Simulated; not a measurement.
# Geometry relaxation, with input and output: CH7FSi

System: CH7FSi.
Method: RKS B3LYP-D4/def2-TZVP.

The input holds or restrains some coordinates. It belongs to a series of runs on one base structure; here: pulled along the bonds that form and break, towards end B. Figures and captions count atoms from 1; the log counts them from 0 in places.

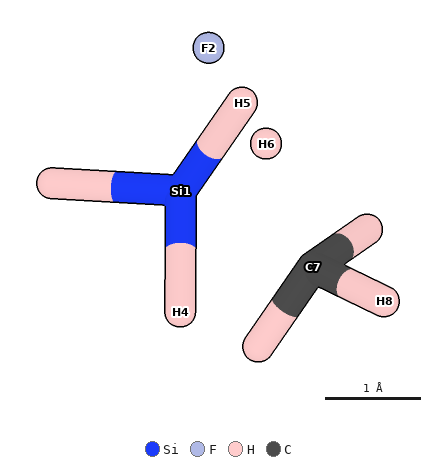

Fig. 1: The input geometry (stick view, seen at an oblique angle; atoms are numbered from 1 in the order of the input).

Key numbers:

| quantity | value |
| --- | --- |
| outcome | converged under the restraints of the input |
| total energy | −11748.6478 eV |
| mean-field energy | −11748.4289 eV |
| largest force (length of the vector) at the end, held atoms and coordinates included | 1.113 eV/Å |
| hardware | 4 threads of Arm Neoverse N1, 16 GiB of memory available, shared host |
| wall time | 23 s (CPU time 84 s) |
| peak memory | 0.27 GiB |

Input:
```yaml
crystal:
  periodic: [false, false, false]
  atoms:
    - { symbol: Si, position_ang: [-0.6579, 0.4061, -0.7513] }
    - { symbol: F, position_ang: [1.2694, 0.9074, -0.9743] }
    - { symbol: H, position_ang: [-0.4281, -0.2729, -2.0128] }
    - { symbol: H, position_ang: [-1.9767, -0.1265, -0.3258] }
    - { symbol: H, position_ang: [-0.8012, 1.836, -0.5438] }
    - { symbol: H, position_ang: [1.0483, 0.1952, -0.0274] }
    - { symbol: C, position_ang: [0.3541, -0.5707, 0.9074] }
    - { symbol: H, position_ang: [-0.2877, -0.202, 1.6981] }
    - { symbol: H, position_ang: [1.3677, -0.5666, 1.3301] }
    - { symbol: H, position_ang: [0.1123, -1.606, 0.6999] }
basis:
  gaussian: { orbitals: def2-TZVP }
hamiltonian:
  xc: b3lyp
  dispersion: d4
relax:
  f_tol: 0.15
  max_steps: 25
  restrain:
    - { distance: [0, 6], at: 1.87, k: 30.0 }
    - { distance: [5, 1], at: 0.88, k: 30.0 }
    - { distance: [0, 1], at: 2.98, k: 30.0 }
    - { distance: [5, 6], at: 2.37, k: 30.0 }
```

Launch command:
```bash
dft run input.yaml --threads 4 --pin off --max-ram 5120MiB --backend cpu --events-out ev --progress --plain --runs-dir out
```

What the program printed:
```
The last accepted step is kept in [file] (removed where the run ends without a failure and the disk answers)
Engine: dft, aarch64-unknown-linux-gnu
Functional definition: B3LYP
  parameter a0 = 0.2
  parameter ax = 0.72
  parameter ac = 0.81
  exchange = (1 - a0 - ax)*slater_x + ax*b88_x + a0*exact_x
  correlation = (1 - ac)*vwn_rpa_c + ac*lyp_c
905 factors; their error is unknown
mean field evaluation 1: about -11740.8691 eV, gradient 5.5e1 eV
mean field evaluation 2: about -11737.2815 eV, gradient 6.8e1 eV
mean field evaluation 4: about -11746.7627 eV, gradient 4.9e0 eV
mean field evaluation 8: about -11746.8054 eV, gradient 2.3e-2 eV
mean field evaluation 16: about -11746.8311 eV, gradient 1.3e-5 eV
mean field -11746.83106756 eV, -431.6880794446 hartree, gradient 1.3e-5 eV, S^2 0.000000; 0 other end points of the search recorded, 0 dependent functions left out
the calculation of the forces begins
reference -11746.83130778 eV, -431.6880882726 hartree; 18, 18 occupied and 123, 123 virtual orbitals, 905 factors
relax step   1: F+E_penalty+E_count = -11747.06084318 eV  Δ(F+E_penalty+E_count) = +0.000e0 eV  max|allowed force component| = 6.960e-1 eV/Å  E_restraint = 31.57045209 eV  max|allowed force component, restraints' pulls added| = 2.769e1 eV/Å  Δτ_max = 0.0000 Å  (26 SCF iters, accepted)
  distance Si 0 - C 6 = 2.1748 Å
  distance H 5 - F 1 = 1.2053 Å
  distance Si 0 - F 1 = 2.0039 Å
  distance H 5 - C 6 = 1.3937 Å
these checks for a lower state are left out or cut short: starts, cluster_reference, orbital_swaps, neighbouring_geometries, increment
905 factors; their error is unknown
mean field -11747.04725669 eV, -431.6960242489 hartree, gradient 1.9e-5 eV, S^2 0.000000; 0 other end points of the search recorded, 0 dependent functions left out
[... from here on the field's lines of each further geometry are left out, up to the last ...]
relax step   2: F+E_penalty+E_count = -11747.27551428 eV  Δ(F+E_penalty+E_count) = -2.147e-1 eV  max|allowed force component| = 1.884e0 eV/Å  E_restraint = 16.18754364 eV  max|allowed force component, restraints' pulls added| = 1.949e1 eV/Å  Δτ_max = 0.1947 Å  (35 SCF iters, accepted)
relax step   3: F+E_penalty+E_count = -11747.29328270 eV  Δ(F+E_penalty+E_count) = -1.777e-2 eV  max|allowed force component| = 4.352e0 eV/Å  E_restraint = 6.62595424 eV  max|allowed force component, restraints' pulls added| = 1.317e1 eV/Å  Δτ_max = 0.1947 Å  (34 SCF iters, accepted)
relax step   4: F+E_penalty+E_count = -11747.71840671 eV  Δ(F+E_penalty+E_count) = -4.251e-1 eV  max|allowed force component| = 3.196e0 eV/Å  E_restraint = 1.47416579 eV  max|allowed force component, restraints' pulls added| = 7.483e0 eV/Å  Δτ_max = 0.1947 Å  (27 SCF iters, accepted)
relax step   5: F+E_penalty+E_count = -11748.42281815 eV  Δ(F+E_penalty+E_count) = -7.044e-1 eV  max|allowed force component| = 1.898e0 eV/Å  E_restraint = 0.02709380 eV  max|allowed force component, restraints' pulls added| = 1.281e0 eV/Å  Δτ_max = 0.1943 Å  (28 SCF iters, accepted)
relax step   6: F+E_penalty+E_count = -11748.54754007 eV  Δ(F+E_penalty+E_count) = -1.247e-1 eV  max|allowed force component| = 9.250e-1 eV/Å  E_restraint = 0.01607015 eV  max|allowed force component, restraints' pulls added| = 5.984e-1 eV/Å  Δτ_max = 0.2000 Å  (28 SCF iters, accepted)
relax step   7: F+E_penalty+E_count = -11748.62726899 eV  Δ(F+E_penalty+E_count) = -7.973e-2 eV  max|allowed force component| = 3.521e-1 eV/Å  E_restraint = 0.04440388 eV  max|allowed force component, restraints' pulls added| = 9.410e-1 eV/Å  Δτ_max = 0.2000 Å  (28 SCF iters, accepted)
relax step   8: F+E_penalty+E_count = -11748.61188466 eV  Δ(F+E_penalty+E_count) = +1.538e-2 eV  max|allowed force component| = 8.657e-1 eV/Å  E_restraint = 0.01671664 eV  max|allowed force component, restraints' pulls added| = 4.812e-1 eV/Å  Δτ_max = 0.1999 Å  (26 SCF iters, accepted)
relax step   9: F+E_penalty+E_count = -11748.64361710 eV  Δ(F+E_penalty+E_count) = -3.173e-2 eV  max|allowed force component| = 6.897e-1 eV/Å  E_restraint = 0.02075014 eV  max|allowed force component, restraints' pulls added| = 2.958e-1 eV/Å  Δτ_max = 0.1924 Å  (27 SCF iters, accepted)
the calculation of the forces begins
reference -11748.42894358 eV, -431.7468003054 hartree; 18, 18 occupied and 123, 123 virtual orbitals, 905 factors
relax step  10: F+E_penalty+E_count = -11748.64752605 eV  Δ(F+E_penalty+E_count) = -3.909e-3 eV  max|allowed force component| = 9.489e-1 eV/Å  E_restraint = 0.01606277 eV  max|allowed force component, restraints' pulls added| = 1.059e-1 eV/Å  Δτ_max = 0.0893 Å  (28 SCF iters, accepted)
  distance Si 0 - C 6 = 1.8774 Å
  distance H 5 - F 1 = 0.9107 Å
  distance Si 0 - F 1 = 2.9872 Å
  distance H 5 - C 6 = 2.3744 Å
905 factors; their error is unknown
mean field evaluation 96: about -11748.4287 eV, gradient 4.4e-4 eV
```

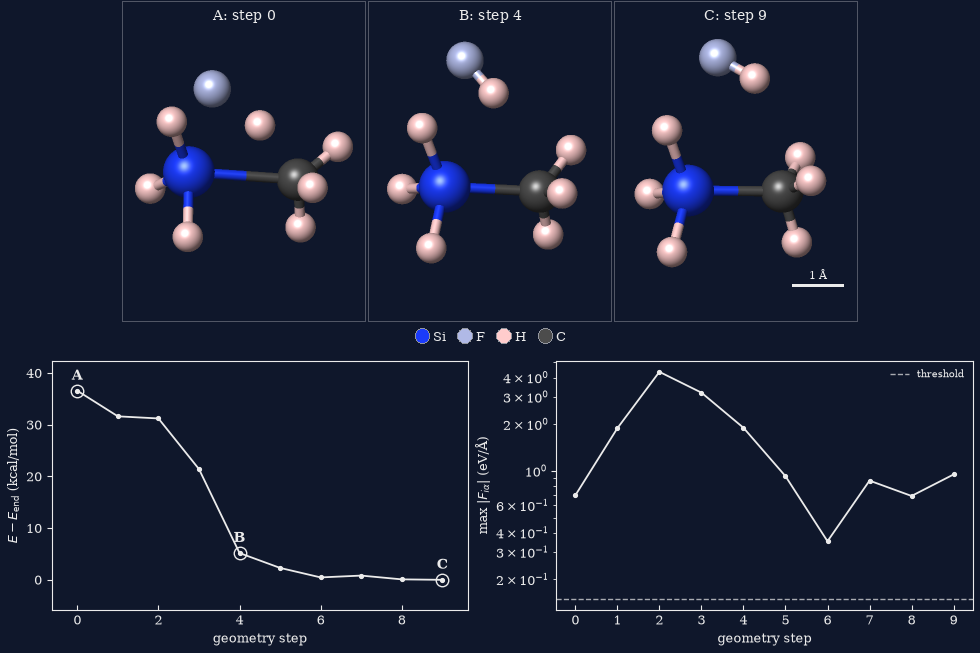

Fig. 2: Frames of the restrained relaxation (ball-and-stick view, seen at a tilt) above the curves, on which the letters mark them (the first geometry is step 0 here and step 1 in the log).

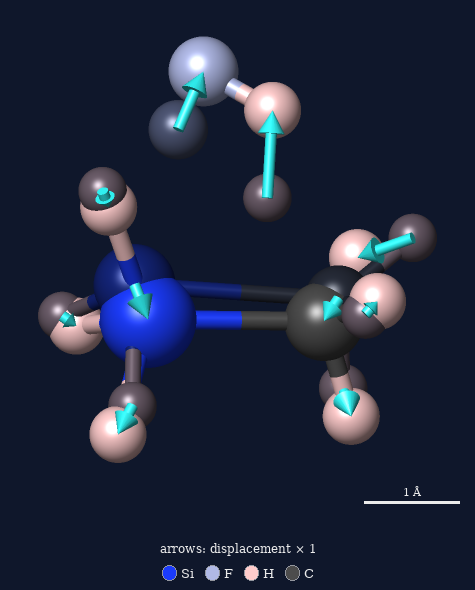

Fig. 3: Start (faint) and end (solid) with the displacements as teal arrows, at true length (ball-and-stick view, seen at a tilt). The two geometries are laid on each other by the best rigid fit. H6 moves most after the best rigid fit: 0.92 Å. By element the largest moves are H 0.92 Å, F 0.69 Å, Si 0.40 Å, C 0.30 Å. Distances before and after: Si1–C7 2.175 → 1.877 Å, F2–H6 1.205 → 0.911 Å, Si1–H3 1.451 → 1.478 Å, C7–H10 1.083 → 1.094 Å. New bonds form: F2–H6 (1.21 → 0.91 Å). Among the angles that change: Si1–C7–H9 136.2° → 115.7°, H3–Si1–H5 126.9° → 110.4°, H4–Si1–C7 91.9° → 107.1°. The energy falls by 36.6 kcal/mol in 9 geometry steps. Largest force component: 0.7 eV/Å at the start, 0.95 eV/Å at the end. (Atoms are counted from 1 in the order of the input.)

```
mean field -11748.42869533 eV, -431.7467911822 hartree, gradient 5.7e-5 eV, S^2 0.000000; 1 other end points of the search recorded, 0 dependent functions left out
the calculation of the forces begins
reference -11748.42894358 eV, -431.7468003054 hartree; 18, 18 occupied and 123, 123 virtual orbitals, 905 factors
Total energy: -11748.64777431 eV, -431.7548421863 hartree
Atom 0 at    -0.903490     0.144735    -0.546925 Å, force    -0.329017     0.007904    -0.121282 eV/Å
Atom 1 at     1.881854     1.157879    -0.919591 Å, force     0.382209     0.439664    -0.948904 eV/Å
Atom 2 at    -0.498938    -0.399835    -1.859543 Å, force     0.003087    -0.000880    -0.018598 eV/Å
Atom 3 at    -2.329061    -0.199522    -0.313816 Å, force     0.002723     0.003433    -0.003265 eV/Å
Atom 4 at    -0.789140     1.618626    -0.544307 Å, force     0.007141     0.003114     0.001093 eV/Å
Atom 5 at     1.707627     0.828656    -0.088519 Å, force    -0.119976    -0.298748     0.895548 eV/Å
Atom 6 at     0.088720    -0.638486     0.841190 Å, force     0.064441    -0.205827     0.223408 eV/Å
Atom 7 at    -0.088235    -0.133909     1.794308 Å, force     0.016109    -0.003797    -0.035628 eV/Å
Atom 8 at     1.167902    -0.702300     0.676355 Å, force    -0.014419     0.016831    -0.000118 eV/Å
Atom 9 at    -0.237039    -1.675844     0.960949 Å, force    -0.012298     0.038305     0.007748 eV/Å
Dipole moment:    -0.018563    -0.210596     0.408621 e Å
```

Trajectory as extended XYZ (Å, eV, eV/Å), 10 frames, from step=1 to step=10:
```
10
Properties=species:S:1:pos:R:3:forces:R:3 step=1 energy=-11747.06084
Si   -0.6579    0.4061   -0.7513    0.3735  -0.3844   0.6960
F     1.2694    0.9074   -0.9743    0.4590  -0.4011   0.6327
H    -0.4281   -0.2729   -2.0128   -0.1256  -0.0921  -0.4662
H    -1.9767   -0.1265   -0.3258   -0.0508  -0.1921   0.2531
H    -0.8012    1.8360   -0.5438   -0.2365   0.4038  -0.1008
H     1.0483    0.1952   -0.0274   -0.1235   0.3442  -0.3823
C     0.3541   -0.5707    0.9074   -0.2422   0.2461  -0.5124
H    -0.2877   -0.2020    1.6981   -0.1079   0.1840   0.0950
H     1.3677   -0.5666    1.3301    0.0760   0.0642  -0.1079
H     0.1123   -1.6060    0.6999   -0.0220  -0.1728  -0.1072
10
Properties=species:S:1:pos:R:3:forces:R:3 step=2 energy=-11747.27551
Si   -0.7474    0.3414   -0.6813    1.8008   0.1946   0.2020
F     1.4337    0.9367   -0.9748    0.1107  -1.1984   1.6658
H    -0.4336   -0.2713   -2.0065   -0.1324   0.2317   0.3167
H    -1.9998   -0.1383   -0.3150   -1.8844  -0.7525   0.5912
H    -0.8053    1.8282   -0.5439   -0.0346  -0.4157  -0.1142
H     1.1377    0.3046   -0.1614    1.0559   1.2835  -1.4404
C     0.2692   -0.6114    0.9444    1.7889   1.4423  -1.7920
H    -0.3046   -0.1996    1.7153   -1.0562   0.1683   1.2961
H     1.3478   -0.5666    1.3223   -1.1115   0.2546  -0.8151
H     0.1024   -1.6237    0.7010   -0.5372  -1.2086   0.0899
10
Properties=species:S:1:pos:R:3:forces:R:3 step=3 energy=-11747.29328
Si   -0.8302    0.2764   -0.6093    4.3517   1.3484  -0.8205
F     1.5732    0.9578   -0.9707    0.7492   0.4016  -0.4109
H    -0.4350   -0.2659   -1.9958   -0.3255   0.3401   0.9629
H    -2.0377   -0.1515   -0.3057   -3.9818  -1.3899   0.9693
H    -0.8037    1.8161   -0.5451   -0.0869  -1.0854  -0.0114
H     1.2487    0.4092   -0.2825    0.4248  -0.2484   0.5162
C     0.1906   -0.6385    0.9624    3.1946   1.9649  -2.3425
H    -0.3230   -0.1986    1.7368   -1.5304   0.1398   2.0416
H     1.3252   -0.5618    1.3066   -1.9977   0.3009  -1.1714
H     0.0922   -1.6433    0.7033   -0.7979  -1.7718   0.2668
10
Properties=species:S:1:pos:R:3:forces:R:3 step=4 energy=-11747.71841
Si   -0.8549    0.2242   -0.5411    2.7805   1.1944  -1.0213
F     1.7535    1.0158   -1.0087    1.5229   1.7584  -2.1077
H    -0.4446   -0.2559   -1.9606   -0.2872   0.2276   1.1368
H    -2.1365   -0.1844   -0.2839   -2.4137  -0.7582   0.4643
H    -0.8051    1.7780   -0.5430   -0.0464  -1.1988   0.1637
H     1.3864    0.5039   -0.3824   -0.7994  -1.6944   2.2156
C     0.1187   -0.6487    0.9555    3.1964   1.6534  -1.4930
H    -0.3566   -0.2014    1.7814   -1.0481  -0.4082   1.3063
H     1.2676   -0.5509    1.2700   -2.0844   0.3218  -1.2004
H     0.0717   -1.6805    0.7130   -0.8205  -1.0960   0.5356
10
Properties=species:S:1:pos:R:3:forces:R:3 step=5 energy=-11748.42282
Si   -0.8514    0.1992   -0.5059    0.0053   0.1238  -0.1832
F     1.9140    1.0887   -1.0750    0.9332   1.1711  -1.4402
H    -0.4575   -0.2559   -1.8506    0.1245  -0.1566  -0.0236
H    -2.2312   -0.2032   -0.2825   -0.5323  -0.1462   0.0610
H    -0.8008    1.6717   -0.5041    0.0689   0.0977   0.1636
H     1.5614    0.5732   -0.4304   -0.5642  -1.1528   1.5135
C     0.0713   -0.6333    0.9231    1.8977   0.5742  -0.1697
H    -0.3983   -0.2451    1.8204   -0.3790  -0.5422   0.2891
H     1.1762   -0.4910    1.1561   -1.0422   0.2134  -0.6725
H     0.0164   -1.7044    0.7490   -0.5120  -0.1825   0.4621
10
Properties=species:S:1:pos:R:3:forces:R:3 step=6 energy=-11748.54754
Si   -0.8988    0.1898   -0.5101    0.0984   0.2538   0.2089
F     1.8883    1.0693   -1.1555    0.5155   0.7544  -0.9250
H    -0.2732   -0.2474   -1.7849   -0.2742   0.0840   0.0530
H    -2.2998   -0.3036   -0.4083    0.1113   0.1036  -0.0534
H    -0.8157    1.6559   -0.3063   -0.2500   0.0134  -0.3280
H     1.6594    0.5524   -0.4445   -0.1834  -0.6488   0.9179
C     0.0652   -0.5638    0.9155   -0.2567  -0.6099   0.3459
H    -0.3331   -0.2704    1.8960    0.0847   0.1782  -0.2559
H     1.1554   -0.4483    0.9618   -0.1541   0.0060  -0.0578
H    -0.1475   -1.6340    0.8363    0.3086  -0.1346   0.0942
10
Properties=species:S:1:pos:R:3:forces:R:3 step=7 energy=-11748.62727
Si   -0.9297    0.1928   -0.5092    0.1050   0.2973  -0.0642
F     1.8968    1.0346   -1.0879    0.2298   0.2937  -0.3488
H    -0.3949   -0.2548   -1.8175   -0.1393   0.0450   0.0446
H    -2.3247   -0.2846   -0.3592   -0.0232   0.0239   0.0037
H    -0.8836    1.6733   -0.3842   -0.1182  -0.1139  -0.1356
H     1.8168    0.5254   -0.3241    0.0001  -0.1613   0.2432
C     0.0673   -0.5706    0.8866    0.0801  -0.3521   0.2627
H    -0.3295   -0.2683    1.8608    0.0343   0.0365  -0.0967
H     1.1551   -0.3950    0.9258   -0.3192  -0.0487  -0.0095
H    -0.0734   -1.6527    0.8088    0.1507  -0.0204   0.1006
10
Properties=species:S:1:pos:R:3:forces:R:3 step=8 energy=-11748.61189
Si   -0.8704    0.1837   -0.5310   -0.8139  -0.2040  -0.0771
F     1.9130    1.1671   -0.9893    0.3971   0.6026  -0.8657
H    -0.4986   -0.3803   -1.8448    0.0707   0.0478  -0.0259
H    -2.2958   -0.1606   -0.2705    0.0300   0.0361  -0.0928
H    -0.7811    1.6628   -0.5392    0.1352  -0.1013   0.0682
H     1.6940    0.6690   -0.2589   -0.1154  -0.5079   0.8223
C     0.0680   -0.6483    0.8674    0.1586   0.0814   0.3559
H    -0.2900   -0.2590    1.8285    0.0534  -0.0390  -0.1343
H     1.1498   -0.5012    0.8604    0.1280  -0.1026   0.0973
H    -0.0888   -1.7333    0.8775   -0.0436   0.1868  -0.1478
10
Properties=species:S:1:pos:R:3:forces:R:3 step=9 energy=-11748.64362
Si   -0.9071    0.1509   -0.5434   -0.1608   0.0260  -0.1469
F     1.8780    1.1536   -0.9513    0.3160   0.3710  -0.6897
H    -0.4977   -0.3826   -1.8599   -0.0207   0.0000  -0.0088
H    -2.3278   -0.2044   -0.3062   -0.0118   0.0012   0.0028
H    -0.7859    1.6227   -0.5259   -0.0330   0.0290  -0.0120
H     1.7237    0.7839   -0.1283   -0.0677  -0.2433   0.6246
C     0.0868   -0.6329    0.8439    0.1601  -0.3002   0.3969
H    -0.1412   -0.1453    1.8007   -0.0233  -0.1493  -0.1374
H     1.1827   -0.6562    0.7514   -0.2171   0.0162  -0.1029
H    -0.2111   -1.6897    0.9191    0.0584   0.2493   0.0732
10
Properties=species:S:1:pos:R:3:forces:R:3 step=10 energy=-11748.64753
Si   -0.9035    0.1447   -0.5469   -0.3290   0.0079  -0.1213
F     1.8819    1.1579   -0.9196    0.3822   0.4397  -0.9489
H    -0.4989   -0.3998   -1.8595    0.0031  -0.0009  -0.0186
H    -2.3291   -0.1995   -0.3138    0.0027   0.0034  -0.0033
H    -0.7891    1.6186   -0.5443    0.0071   0.0031   0.0011
H     1.7076    0.8287   -0.0885   -0.1200  -0.2987   0.8955
C     0.0887   -0.6385    0.8412    0.0644  -0.2058   0.2234
H    -0.0882   -0.1339    1.7943    0.0161  -0.0038  -0.0356
H     1.1679   -0.7023    0.6764   -0.0144   0.0168  -0.0001
H    -0.2370   -1.6758    0.9609   -0.0123   0.0383   0.0077
```
